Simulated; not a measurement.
# Fe(100) / 3 layers MgO / Cr(100) under bias, part 3 of 3

Aim: the current through Fe(100) / 3 layers MgO / Cr(100) against voltage, with the density solved under bias.

unnamed code; plane-wave DFT, PBE+D3(BJ), PAW files, collinear spin; relaxation of a short slab with its lowest layers held; PAW set soft_1 (the session's first sound run).

So far. Step 2 (Relaxing the junction's middle): The largest force component on a free atom ends at 0.0062 eV/Å, under the tolerance of 0.03, after 10 steps.

## 3. Under bias (continued)

Level of this step: plane-wave DFT, PBE, PAW files, collinear spin; density and current solved under bias between two reservoirs (Landauer), middle relaxed in a short slab, bulk layers laid on; PAW set soft_1.

The open channels of the leads at 0 V, zone mean by energy, zero at the Fermi level:

| energy (eV) | channels left up | channels_left down | channels right up | channels_right down |
| --- | --- | --- | --- | --- |
| -0.288 | 2.23 | 1.24 | 1.19 | 1.25 |
| -0.252 | 2.19 | 1.11 | 1.05 | 1.05 |
| -0.216 | 2.23 | 1.04 | 0.81 | 0.81 |
| -0.180 | 2.21 | 1.01 | 0.69 | 0.66 |
| -0.144 | 2.08 | 0.985 | 0.6 | 0.58 |
| -0.108 | 2.08 | 0.985 | 0.59 | 0.58 |
| -0.072 | 2.08 | 0.965 | 0.54 | 0.56 |
| -0.036 | 2.10 | 0.955 | 0.53 | 0.54 |
| 0.000 | 1.97 | 0.925 | 0.5 | 0.5 |
| 0.036 | 1.82 | 0.825 | 0.52 | 0.5 |
| 0.072 | 1.76 | 0.81 | 0.58 | 0.56 |
| 0.108 | 1.58 | 0.835 | 0.58 | 0.58 |
| 0.144 | 1.44 | 0.815 | 0.635 | 0.595 |
| 0.180 | 1.33 | 0.855 | 0.6 | 0.59 |
| 0.216 | 1.18 | 0.885 | 0.6 | 0.6 |
| 0.252 | 1.12 | 0.935 | 0.613 | 0.588 |
| 0.288 | 1.09 | 0.885 | 0.608 | 0.618 |

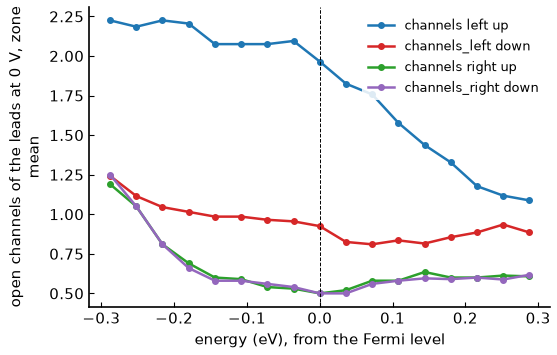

Open channels of the leads at 0 V, zone mean against energy.

Hartree potential energy less that at 0 V, planar mean against z:

```
z (Å)  0.5 V (eV)  -0.5 V (eV)  1 V (eV)  -1 V (eV)
    0    -0.00876      0.00794   -0.0160     0.0177
   10       0.245       -0.245     0.489     -0.489
   20       0.244       -0.245     0.488     -0.489
   30       0.187       -0.187     0.375     -0.373
   40      -0.254        0.254    -0.509      0.507
   50      -0.255        0.255    -0.510      0.510
   60      -0.206        0.206    -0.410      0.412
```

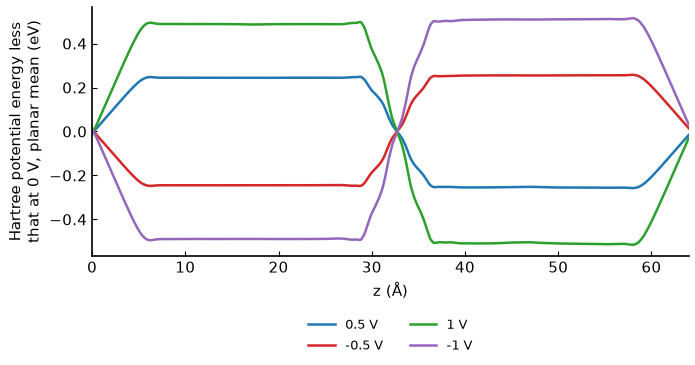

Hartree potential energy less that at 0 V, planar mean against z.

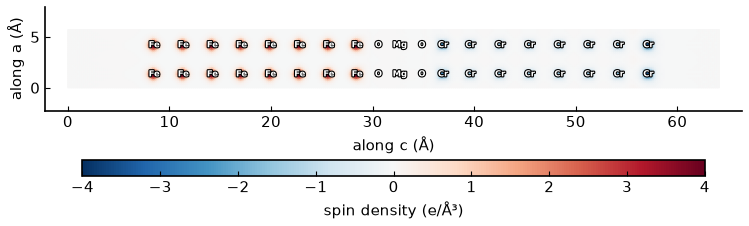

Spin density in the ca plane at fractional y = 0.000, with atoms of Fe and O and Mg and Cr within 0.2 Å of it. The map starts off the cell's origin, so that atoms lie inside it.

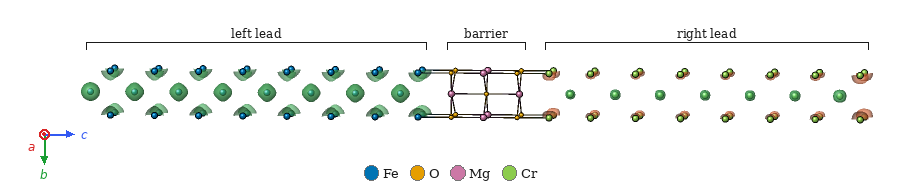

Surfaces of spin density = ±0.92 e/Å³, which hold about 50 % of the integral of its size. The two colours are the two signs.

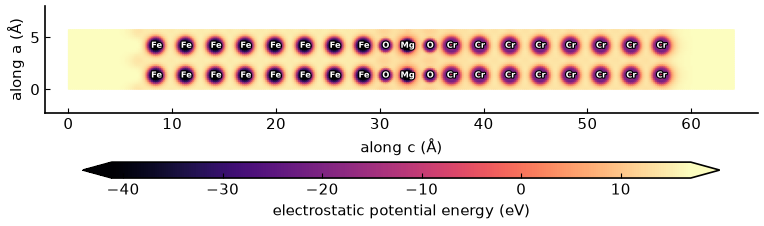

Electrostatic potential energy in the ca plane at fractional y = 0.000, with atoms of Fe and O and Mg and Cr within 0.2 Å of it. With pseudopotentials it is smooth inside the atoms' cores, unlike the true potential. The map starts off the cell's origin, so that atoms lie inside it.

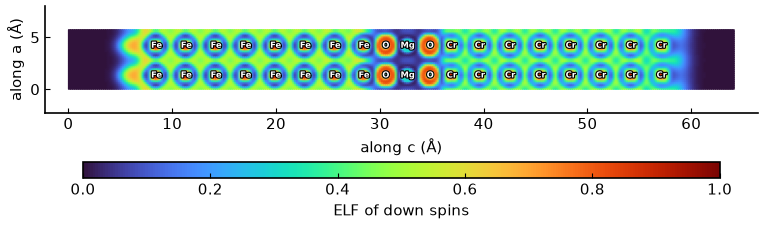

ELF of down spins in the ca plane at fractional y = 0.000, with atoms of Fe and O and Mg and Cr within 0.2 Å of it. It is the smooth field of the valence electrons, not physical close to the nuclei. The map starts off the cell's origin, so that atoms lie inside it.

The biased cycles converged, and the potential of a lead differs from one period to the next by at most 52 meV, more than the few hundredths of an eV wanted.

By hand: at 1 V the transmission averages 5.3e-4 per spin between −V/2 and V/2, so I ≈ G0 T V = 7.748×10⁻⁵ S × 5.3e-4 × 1 V = 4.1e-8 A, against 4.3e-8 A from the program's sum.

## 4. Differences of the sweep

This step: plane-wave DFT, PBE, PAW files, collinear spin; density and current solved under bias between two reservoirs (Landauer), differences of the sweep; PAW set soft_1.

The dI/dV by differences by bias:

```
bias (V)  dI/dV by differences (G0 a cell)
  -0.750                            8.1e-4
  -0.250                            3.0e-4
   0.250                            3.1e-4
   0.750                            8.2e-4
```

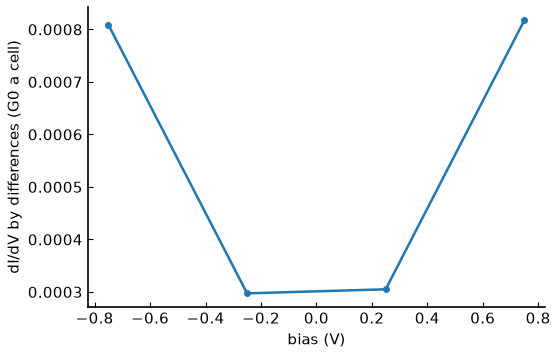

dI/dV by differences against bias.

Rectification, by row:

```csv
|V| (V),I(+V) / |I(-V)|
0.5,1.026
1,1.015
```

## 5. What came out

| Property | Result |
| --- | --- |
| conductance at 0 V | 2.5e11 S/m² |
| current density at -1 V | -5.21e11 A/m² |
| current density at -0.5 V | -1.40e11 A/m² |
| current density at 0.5 V | 1.44e11 A/m² |
| current density at 1 V | 5.29e11 A/m² |
| voltage drop at 1 V | 0.994 V |

**Reading.** The junction passes 5.3e11 A/m² at 1 V and has a conductance of 2.5e11 S/m² at 0 V. With 2.6e-4 G0 per surface cell the junction is in the tunnelling regime. 99.4 % of the bias falls between the cuts in the two leads at 1 V, the rest at the reservoirs. From 0.5 to 1 V in size, I/V changes by a factor of 1.8 on the positive branch (superlinear) and 1.9 on the negative one (superlinear). At ±1 V the two directions differ by 1.5 % (13 % on the half mesh), too little to show a rectification. The leads' potential fails to repeat by up to 52 meV, more than the few hundredths of an eV wanted. On every other k-point the current differs by up to 18 % (at -0.5 V), so the mesh isn't converged. A semilocal functional makes the barrier's gap too small, which is expected to leave the current too high. One magnetic start was tried, and the two spins conduct in parallel without mixing. The MgO is strained by -3.8 % in plane. Cr(100) is compressed by 0.60 % in plane to fit Fe(100), at its own atomic volume.

Measured cost of this study's runs, whether or not they are used above (cutoff 420 eV), all on 4 threads of Arm Neoverse V1, shared host:

| run | level | formula | atoms | k-mesh | wall time |
| --- | --- | --- | --- | --- | --- |
| relaxation of atoms | PBE+D3(BJ), spin-polarised | Mg3Cr4Fe4O3 | 14 | 9×9×1 | 5.8 min |
| SCF and current under bias | PBE, spin-polarised | Mg3Cr15Fe16O3 | 37 | 7×7×1 | 2.1 h |

[Logs are printed without paths, hosts, clocks, repeated set-up lines and the standing remarks that a program may print on its own settings, such as how far it seeks lower states.]

[Hosts, paths, dates, database ids (printed as entryN), source tags and the programs' standing remarks are cut or masked in the printed files.]
